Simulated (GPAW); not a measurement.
# Sc3In (Pm-3m): the In K absorption edge

What does one-electron theory with a core hole give for the In K edge of Sc3In (Pm-3m)?

Method: X-ray absorption from dipole matrix elements to empty bands, plane-wave PAW LDA, in GPAW 26.7.0.

**1. The starting structure**

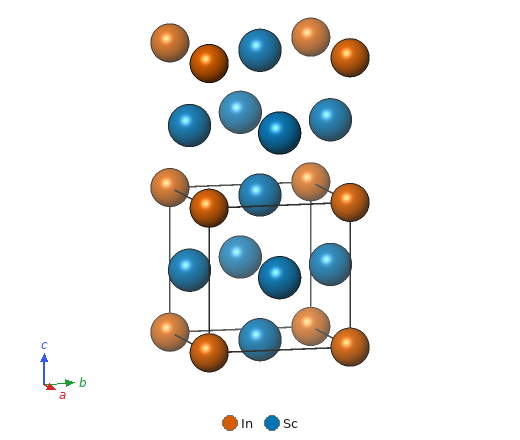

The starting structure, seen slightly off an axis (indium orange, scandium blue). 1×1×2 cells are drawn. Some periodic images of atoms are drawn too.

Structure file:

```cif
data_structure
_symmetry_space_group_name_H-M 'P 1'
_symmetry_Int_Tables_number 1
_cell_length_a 4.5304
_cell_length_b 4.5304
_cell_length_c 4.5304
_cell_angle_alpha 90.000
_cell_angle_beta 90.000
_cell_angle_gamma 90.000
_cell_volume 92.98
loop_
_atom_site_label
_atom_site_type_symbol
_atom_site_fract_x
_atom_site_fract_y
_atom_site_fract_z
_atom_site_occupancy
In1 In 0.00000 0.00000 0.00000 1
Sc2 Sc 0.00000 0.50000 0.50000 1
Sc3 Sc 0.50000 0.00000 0.50000 1
Sc4 Sc 0.50000 0.50000 0.00000 1
```

**2. The field without a hole**

The ground state comes first: it tells whether the system has a gap, which decides how the excited electron is treated.

Input file scf.py:

```python
import numpy as np
from ase import Atoms
from ase.parallel import parprint, paropen
from gpaw import GPAW, PW, FermiDirac, Mixer, MixerDif, setup_paths
from gpaw.test import gen
setup_paths.insert(0, '.')
gen('In', name='nch1s', xcname='LDA', corehole=(1, 0, 0), write_xml=True)
from gpaw.mpi import world
world.barrier()

atoms = Atoms('InSc3',
    cell=[[4.53040882, 0, 0],
     [0, 4.53040882, 0],
     [0, 0, 4.53040882]],
    scaled_positions=[[0, 0, 0],
     [0, 0.5, 0.5],
     [0.5, 0, 0.5],
     [0.5, 0.5, 0]],
    pbc=True)
atoms.calc = calc = GPAW(legacy_gpaw=True, mode=PW(430), xc='LDA', setups={0: 'nch1s'},
    kpts={'size': (6, 6, 6), 'gamma': True}, occupations=FermiDirac(0.05),
    charge=0, mixer=Mixer(0.1, 5, 50), maxiter=150,
    convergence={'density': 0.0001}, txt='scf.txt')
energy = atoms.get_potential_energy() + calc.get_reference_energy()
ef = calc.get_fermi_level()
out = dict(energy=energy, fermi=ef, forces=atoms.get_forces().tolist())
parprint(f'all-electron energy {energy:.4f} eV, Fermi level {ef:.4f} eV')
ev = np.array([[calc.get_eigenvalues(k, s) for k in range(len(calc.get_ibz_k_points()))] for s in range(calc.get_number_of_spins())])
out['homo'], out['lumo'], out['counts'] = ev[ev < ef].max(), ev[ev > ef].min(), sorted(set((ev < ef).sum((0, 2)).tolist()))
out['filled'] = (ev[:, 0] < ef).sum(1).tolist()
import json
with paropen('out.json', 'w') as f:
    json.dump(out, f)
```

Run with:

```sh
$ OMP_NUM_THREADS=1 mpirun -n 2 gpaw python scf.py
```

Numbers of over 12 decimals in the logs are rounded to 6 here.

What it wrote:

```text
Input parameters:
  convergence: {density: 0.0001}
  kpts: {gamma: True,
         size: (6, 6, 6)}
  maxiter: 150
  mixer: {backend: pulay,
          beta: 0.1,
          method: separate,
          nmaxold: 5,
          weight: 50}
  mode: {ecut: 430.0,
         name: pw}
  occupations: {fixmagmom: False,
                name: fermi-dirac,
                width: 0.05}
  setups: {0: nch1s}

Initialize ...

[... PAW data sets ...]

Reference energy: -222059.175059  # eV

Spin-paired calculation

[... convergence settings ...]
Symmetries present (total): 48
  [... symmetry matrices ...]

216 k-points: 6 x 6 x 6 Monkhorst-Pack grid + [1/12,1/12,1/12]
20 k-points in the irreducible part of the Brillouin zone
       k-points in crystal coordinates                weights
   0:     0.00000000    0.00000000    0.00000000          1/216
   1:     0.16666667    0.00000000    0.00000000          6/216
   2:     0.16666667    0.16666667    0.00000000         12/216
   3:     0.16666667    0.16666667    0.16666667          8/216
   4:     0.33333333    0.00000000    0.00000000          6/216
   5:     0.33333333    0.16666667    0.00000000         24/216
   6:     0.33333333    0.16666667    0.16666667         24/216
   7:     0.33333333    0.33333333    0.00000000         12/216
   8:     0.33333333    0.33333333    0.16666667         24/216
   9:     0.33333333    0.33333333    0.33333333          8/216
          ...
  19:     0.50000000    0.50000000    0.50000000          1/216

Wave functions: Plane wave expansion
  Cutoff energy: 430.000 eV
  Number of coefficients (min, max): 1856, 1924
  Pulay-stress correction: 0.000000 eV/Ang^3 (de/decut=0.000000)
  Using FFTW library
  Wavefunction extrapolation:
    Improved wavefunction reuse through dual PAW basis

Occupation numbers: Fermi-Dirac:
  width: 0.0500  # eV

Eigensolver
   Davidson(niter=2)

Densities:
  Coarse grid: 24*24*24 grid
  Fine grid: 48*48*48 grid
  Total Charge: 0.000000

Density mixing:
  Method: separate
  Backend: pulay
  Linear mixing parameter: 0.1
  old densities: 5
  Width of damping distribution: 1.1
  Damping of long wavelength oscillations: 50

[... Hamiltonian set-up ...]
Number of atoms: 4
Number of atomic orbitals: 48
Number of bands in calculation: 32
Number of valence electrons: 46
Bands to converge: occupied

... initialized

Initializing position-dependent things.

Density initialized from atomic densities
Creating initial wave functions:
  32 bands from LCAO basis set

Positions:
   0 In     0.000000    0.000000    0.000000    ( 0.0000,  0.0000,  0.0000)
   1 Sc     0.000000    2.265204    2.265204    ( 0.0000,  0.0000,  0.0000)
   2 Sc     2.265204    0.000000    2.265204    ( 0.0000,  0.0000,  0.0000)
   3 Sc     2.265204    2.265204    0.000000    ( 0.0000,  0.0000,  0.0000)

Unit cell:
           periodic     x           y           z      points  spacing
  1. axis:    yes    4.530409    0.000000    0.000000    24     0.1888
  2. axis:    yes    0.000000    4.530409    0.000000    24     0.1888
  3. axis:    yes    0.000000    0.000000    4.530409    24     0.1888

  Lengths:   4.530409   4.530409   4.530409
  Angles:   90.000000  90.000000  90.000000

Effective grid spacing dv^(1/3) = 0.1888

iter:   1   -20.381980
iter:   2   -20.405158   -0.25  -1.49
iter:   3   -20.300461   -0.43  -1.54
iter:   4   -20.250194   -0.96  -2.14
iter:   5   -20.622004   -0.92  -2.07
iter:   6   -20.220409   -1.13  -1.84
iter:   7   -20.226387   -1.91  -2.83
iter:   8   -20.227479c  -2.36  -3.26
iter:   9   -20.227727c  -2.63  -3.27
iter:  10   -20.227442c  -2.63  -3.24
[... 82 further cycles ...]
iter:  93   -20.227541c  -7.02  -7.58c
iter:  94   -20.227541c  -7.07  -7.48c
iter:  95   -20.227541c  -7.11  -7.54c
iter:  96   -20.227541c  -7.15  -7.57c
iter:  97   -20.227541c  -7.20  -7.69c
iter:  98   -20.227541c  -7.24  -7.71c
iter:  99   -20.227541c  -7.29  -8.12c
iter: 100   -20.227541c  -7.33  -7.74c
iter: 101   -20.227541c  -7.37  -8.64c
iter: 102   -20.227541c  -7.42c -8.95c

Converged after 102 iterations.

Dipole moment: (-0.000000, -0.000000, -0.000000) |e|*Ang

Energy contributions relative to reference atoms: (reference = -222059.175059)

Kinetic:         +0.719750
Potential:       +0.835093
External:        +0.000000
XC:             -22.581055
Entropy (-ST):   -0.070549
Local:           +0.833946
SIC:             +0.000000
--------------------------
Free energy:    -20.262816
Extrapolated:   -20.227541

Showing only first 2 kpts
 Kpt  Band  Eigenvalues  Occupancy
  0    21      6.12870    1.99433
  0    22      6.12870    1.99433
  0    23      6.12870    1.99433
  0    24      6.90189    0.00014

  1    21      5.96714    1.99978
  1    22      5.96714    1.99978
  1    23      6.19481    1.97889
  1    24      6.94067    0.00006

Fermi level: 6.42183

No gap
No difference between direct/indirect transitions

Forces in eV/Ang:
  0 In   -0.00000    0.00000   -0.00000
  1 Sc   -0.00000   -0.00000   -0.00000
  2 Sc   -0.00000   -0.00000    0.00000
  3 Sc    0.00000    0.00000   -0.00000
Scalar-relativistic atomic LDA calculation for In (Indium, Z=49)
Core hole in 1s state (1s occupation: 2.0)
750 radial gridpoints.
|------------------------------------------------|
|------------------------------------------------|
[... the atom generator's iteration count ...]

Energy contributions:
-------------------------
Kinetic:    +6115.706985
XC:          -154.227029
Potential: -11835.281838
-------------------------
Total:      -5873.801881

state      eigenvalue         ekin         rmax
-----------------------------------------------
1s^2.0 : -1017.581163  1293.631098        0.019
2s^2.0 :  -152.446255   268.061049        0.109
2p^6.0 :  -137.031768   255.000706        0.087
3s^2.0 :   -28.909165    75.654698        0.316
3p^6.0 :   -23.842856    70.276235        0.309
3d^10.0:   -15.913640    63.755979        0.258
4s^2.0 :    -4.386138    20.023956        0.769
4p^6.0 :    -2.868927    16.821852        0.815
4d^10.0:    -0.688051    10.519707        0.931
5s^2.0 :    -0.311406     2.273089        2.145
5p^1.0 :    -0.099218     1.069591        2.831
-----------------------------------------------
(units: Bohr and Hartree)

Generating PAW setup
Kinetic energy of the core from tauc = 6169.397022
Cutoffs:
rc(s)=2.240
rc(p)=2.350
rc(d)=2.170
rc(vbar)=2.230
rc(comp)=2.150
rc(nct)=2.350

Kinetic energy of the core states: 6004.894149
Charge: 0.0
Core electrons: 36.0
Valence electrons: 13.0
Pseudo-core charge: 0.566428
Shape function alpha=2.163
Pseudo-electron charge 6.831912
state    eigenvalue         norm
--------------------------------
5s(2) :    -0.311406     1.087807
*s    :     0.688594
5p(1) :    -0.099218     1.008179
*p    :     0.900782
4d(10):    -0.688051     0.308169
*d    :     0.311949
--------------------------------

Diagonalizing with gridspacing h=0.050

state   all-electron     PAW
-------------------------------
5s:      -0.311406    -0.312130
5p:      -0.099218    -0.099945
4d:      -0.688051    -0.689005
*f:                    0.063553
-------------------------------
all-electron energy -222079.4026 eV, Fermi level 6.4218 eV
```

The job ended after 2.4 min (2 MPI ranks of Arm Neoverse N1, shared host; peak memory 0.2 GiB).

The mesh shows no gap, so the system is treated as a metal and the core electron is put at the Fermi level (neutral cell).

**3. Spectrum without a core hole, In atom 1**

This cheap baseline ignores the attraction of the hole: it shows the absorber's empty states as they are in the ground state. The data set with a hole of occupation 0 only carries the core orbital.

The absorber has 12 Sc at 3.20 Å (cuboctahedral, site symmetry m-3m).

Input file xas.py:

```python
import numpy as np
from ase import Atoms
from ase.parallel import parprint, paropen
from gpaw import GPAW, PW, FermiDirac, Mixer, MixerDif, setup_paths
from gpaw.test import gen
setup_paths.insert(0, '.')
gen('In', name='nch1s', xcname='LDA', corehole=(1, 0, 0), write_xml=True)
from gpaw.mpi import world
world.barrier()

atoms = Atoms('InSc3',
    cell=[[4.53040882, 0, 0],
     [0, 4.53040882, 0],
     [0, 0, 4.53040882]],
    scaled_positions=[[0, 0, 0],
     [0, 0.5, 0.5],
     [0.5, 0, 0.5],
     [0.5, 0.5, 0]],
    pbc=True)
atoms.calc = calc = GPAW(legacy_gpaw=True, mode=PW(430), xc='LDA', setups={0: 'nch1s'},
    kpts={'size': (8, 8, 8), 'gamma': True}, occupations=FermiDirac(0.1),
    charge=0, mixer=Mixer(0.1, 5, 50), maxiter=150,
    convergence={'density': 0.0001}, txt='scf.txt')
energy = atoms.get_potential_energy() + calc.get_reference_energy()
ef = calc.get_fermi_level()
out = dict(energy=energy, fermi=ef, forces=atoms.get_forces().tolist())
parprint(f'all-electron energy {energy:.4f} eV, Fermi level {ef:.4f} eV')
ev = np.array([[calc.get_eigenvalues(k, s) for k in range(len(calc.get_ibz_k_points()))] for s in range(calc.get_number_of_spins())])
out['homo'], out['lumo'], out['counts'] = ev[ev < ef].max(), ev[ev > ef].min(), sorted(set((ev < ef).sum((0, 2)).tolist()))
out['filled'] = (ev[:, 0] < ef).sum(1).tolist()

from ase.units import Ha
from gpaw.xas import dipole_matrix_elements
nb = int(calc.get_number_of_electrons() / 2) + 73
top, nb = nb, nb + 8 + nb // 12
nscf = calc.fixed_density(kpts={'size': (6, 6, 6), 'gamma': True}, nbands=nb,
    convergence={'bands': top, 'eigenstates': 1e-5}, maxiter=60, txt='nscf.txt')
cell = atoms.cell.array
ops = [cell.T @ U.T @ np.linalg.inv(cell.T) for U in nscf.wfs.kd.symmetry.op_scc]
E = np.arange(-25, 34, 0.1)
fwhm = np.interp(E, [4, 25], [7.91, 7.91])
Y, X, zero, highest = 0, 0, 1e9, 1e9
for spin in range(nscf.get_number_of_spins()):
    wfs = nscf.wfs
    A = dipole_matrix_elements(wfs.setups[0])
    eps = np.zeros((wfs.kd.nibzkpts, nb))
    d = np.zeros((3, A.shape[1], wfs.kd.nibzkpts, nb), complex)
    for kpt in wfs.kpt_u:
        if kpt.s == spin and 0 in kpt.P_ani:
            eps[kpt.k] = kpt.eps_n * Ha
            d[:, :, kpt.k] = (kpt.weight * wfs.nspins / 2) ** 0.5 * np.inner(A, kpt.P_ani[0])
    world.sum(eps)
    world.sum(d)
    T = np.einsum('amkn,bmkn->abkn', d, d.conj()).real
    T = sum(np.einsum('ai,ijkn,bj->abkn', R, T, R) for R in ops) / len(ops)
    empty = eps > ef
    zero, highest = min(zero, eps[empty].min()), min(highest, eps[:, top - 1].min())
    lines = [(eps, T, empty)] if spin == 0 else lines + [(eps, T, empty)]
for eps, T, empty in lines:
    f = np.einsum('aakn->akn', T).reshape(3, -1)
    x = eps.ravel() - zero
    w = np.interp(x, E, fwhm) / 2.35482
    g = np.exp(-0.5 * ((E[:, None] - x) / w) ** 2) / (w * (2 * np.pi) ** 0.5)
    Y = Y + (f * empty.ravel()) @ g.T
    X = X + (f * ~empty.ravel()) @ g.T
out.update(E=E.round(2).tolist(), xas=Y.tolist(), xes=X.tolist(), zero=zero, valid=highest - zero, nk=len(eps), nb=nb)
for i in range(0, len(E), 10):
    parprint(f'{E[i]:7.2f}', *(f'{v:10.3e}' for v in Y[:, i]))
import json
with paropen('out.json', 'w') as f:
    json.dump(out, f)
```

Run with:

```sh
$ OMP_NUM_THREADS=1 mpirun -n 2 gpaw python xas.py
```

What it wrote:

```text
Input parameters:
  convergence: {density: 0.0001}
  kpts: {gamma: True,
         size: (8, 8, 8)}
  maxiter: 150
  mixer: {backend: pulay,
          beta: 0.1,
          method: separate,
          nmaxold: 5,
          weight: 50}
  mode: {ecut: 430.0,
         name: pw}
  occupations: {fixmagmom: False,
                name: fermi-dirac,
                width: 0.1}
  setups: {0: nch1s}

Initialize ...

[...]
*d    :     0.311949
--------------------------------

Diagonalizing with gridspacing h=0.050

state   all-electron     PAW
-------------------------------
5s:      -0.311406    -0.312130
5p:      -0.099218    -0.099945
4d:      -0.688051    -0.689005
*f:                    0.063553
-------------------------------
all-electron energy -222079.4227 eV, Fermi level 6.4092 eV
[...]
32.00  1.613e-08  1.613e-08  1.613e-08
  33.00  1.549e-08  1.549e-08  1.549e-08
[key lines of the parts left out:]
Converged after 85 iterations.
Dipole moment: (-0.000000, -0.000000, -0.000000) |e|*Ang
Free energy:    -20.356222
Fermi level: 6.40920
```

Run time: 5.3 min. Hardware: 2 MPI ranks; peak memory 0.28 GiB.

The In K spectrum, In atom 1, no core hole (energy from the lowest empty level; intensity scaled to a mean of 1 over the first 20 eV):

```tsv
E (eV)	intensity
-2.0	0.13
-0.5	0.23
1.0	0.38
2.5	0.58
4.0	0.82
5.5	1.07
7.0	1.27
8.5	1.38
10.0	1.37
11.5	1.27
13.0	1.14
14.5	1.02
16.0	0.94
17.5	0.91
19.0	0.93
20.5	1.00
22.0	1.09
23.5	1.18
25.0	1.24
26.5	1.24
28.0	1.18
29.5	1.10
31.0	1.01
```

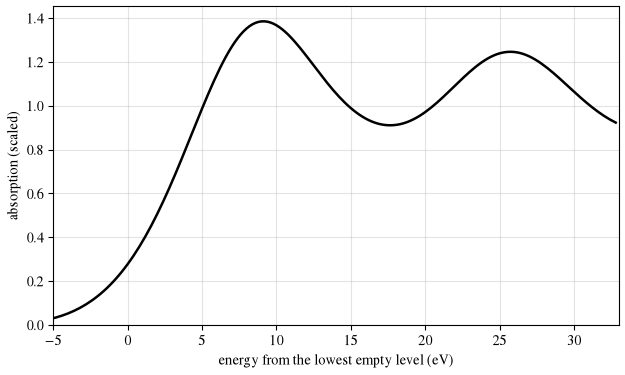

The In K edge, In atom 1, no core hole: main maxima at 9.2 and 25.8 eV.

Main maxima below 30 eV (height): 9.2 eV (1.39) and 25.8 eV (1.25). A K edge sees empty p states on the absorber.

The same matrix elements for filled bands give the In K emission of In atom 1 (ground-state approximation; energy from the lowest empty level, largest value 1):

```tsv
E (eV)	emission
-24.0	0.00
-22.5	0.00
-21.0	0.00
-19.5	0.00
-18.0	0.00
-16.5	0.00
-15.0	0.00
-13.5	0.00
-12.0	0.01
-10.5	0.04
-9.0	0.11
-7.5	0.25
-6.0	0.46
-4.5	0.72
-3.0	0.93
-1.5	1.00
0.0	0.89
1.5	0.66
3.0	0.41
```

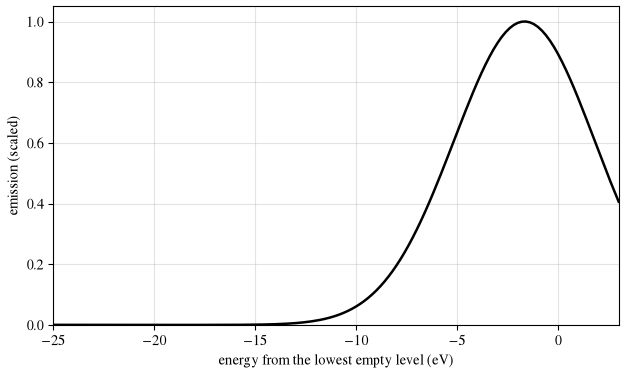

X-ray emission from the filled bands.

Emission maxima: -1.6 eV (1.00).

**4. Reference energy of the supercell**

The photon energy needs a difference of total energies, so the cell and mesh of the coming hole run are first run without a hole.

Changes to scf.py since step 2:

```diff
@@ -10,9 +10,13 @@
 
-atoms = Atoms('InSc3',
-    cell=[[4.53040882, 0, 0],
-     [0, 4.53040882, 0],
-     [0, 0, 4.53040882]],
+atoms = Atoms('In2Sc6',
+    cell=[[4.53040882, 0, 4.53040882],
+     [0, 4.53040882, 4.53040882],
+     [-4.53040882, 0, 4.53040882]],
     scaled_positions=[[0, 0, 0],
+     [0.5, 0, 0.5],
+     [0, 0.5, 0],
+     [0.5, 0.5, 0.5],
+     [0.5, 0, 0],
+     [0, 0, 0.5],
      [0, 0.5, 0.5],
-     [0.5, 0, 0.5],
      [0.5, 0.5, 0]],
@@ -20,3 +24,3 @@
 atoms.calc = calc = GPAW(legacy_gpaw=True, mode=PW(430), xc='LDA', setups={0: 'nch1s'},
-    kpts={'size': (6, 6, 6), 'gamma': True}, occupations=FermiDirac(0.05),
+    kpts={'size': (6, 6, 6), 'gamma': True}, occupations=FermiDirac(0.1),
     charge=0, mixer=Mixer(0.1, 5, 50), maxiter=150,
```

Run with:

```sh
$ OMP_NUM_THREADS=1 mpirun -n 2 gpaw python scf.py
```

What it wrote:

```text
Input parameters:
  convergence: {density: 0.0001}
  kpts: {gamma: True,
         size: (6, 6, 6)}
  maxiter: 150
  mixer: {backend: pulay,
          beta: 0.1,
          method: separate,
          nmaxold: 5,
          weight: 50}
  mode: {ecut: 430.0,
         name: pw}
  occupations: {fixmagmom: False,
                name: fermi-dirac,
                width: 0.1}
  setups: {0: nch1s}

Initialize ...

[...]
*s    :     0.688594
5p(1) :    -0.099218     1.008179
*p    :     0.900782
4d(10):    -0.688051     0.308169
*d    :     0.311949
--------------------------------

Diagonalizing with gridspacing h=0.050

state   all-electron     PAW
-------------------------------
5s:      -0.311406    -0.312130
5p:      -0.099218    -0.099945
4d:      -0.688051    -0.689005
*f:                    0.063553
-------------------------------
all-electron energy -444158.8487 eV, Fermi level 6.4070 eV
[key lines of the parts left out:]
Converged after 80 iterations.
Dipole moment: (-0.000000, -0.000000, 0.000000) |e|*Ang
Free energy:    -40.712894
Fermi level: 6.40701
```

It took 5.3 min on 2 MPI ranks; peak memory 0.29 GiB; 11 min of CPU time.

Reference energy: -444158.849 eV with the cores included.

(Part 1 of 3 ends here.)

[Banner, clock and machine lines of the logs are left out without a mark of their own.]

[Logs are printed without paths, hosts, clocks, repeated set-up lines and the standing remarks that a program may print on its own settings, such as how far it seeks lower states.]

[Hosts, paths, dates, database ids (printed as entryN), source tags and the programs' standing remarks are cut or masked in the printed files.]

[Lists of maxima count a maximum above −3 eV only where it reaches 4 % of the highest in the window and stands out from its surroundings by 2 % of it (1.5 % where it reaches 55 %); shoulders and weaker maxima are passed over, and of the rest the first, up to two pre-edge ones and the few strongest are named.]
